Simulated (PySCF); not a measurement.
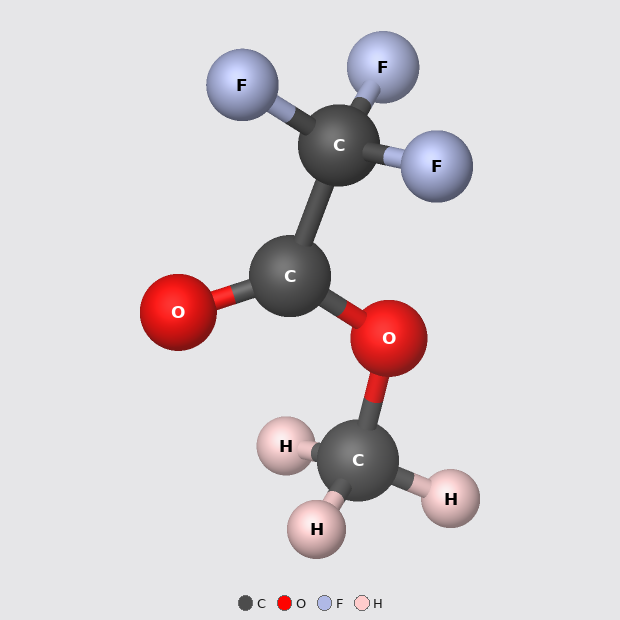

The computed structure is the end point of a PBE0-D3(BJ)/def2-SVP optimisation. No frequency run is at hand to confirm it as a minimum. Properties computed with PBE0/pcSseg-2, gas phase (PySCF 2.14.0).

What does the calculation give?

The species is C3H3F3O2 (`COC(=O)C(F)(F)F`).
- dipole moment: 2.92 D
- HOMO energy (Kohn–Sham orbital): −9.04 eV
- LUMO energy (Kohn–Sham orbital): −0.94 eV
- HOMO–LUMO gap: 8.10 eV

Run time: the PBE0/pcSseg-2 NMR shielding run behind this (11 atoms in its input) took 59 s on one thread (processor not recorded).
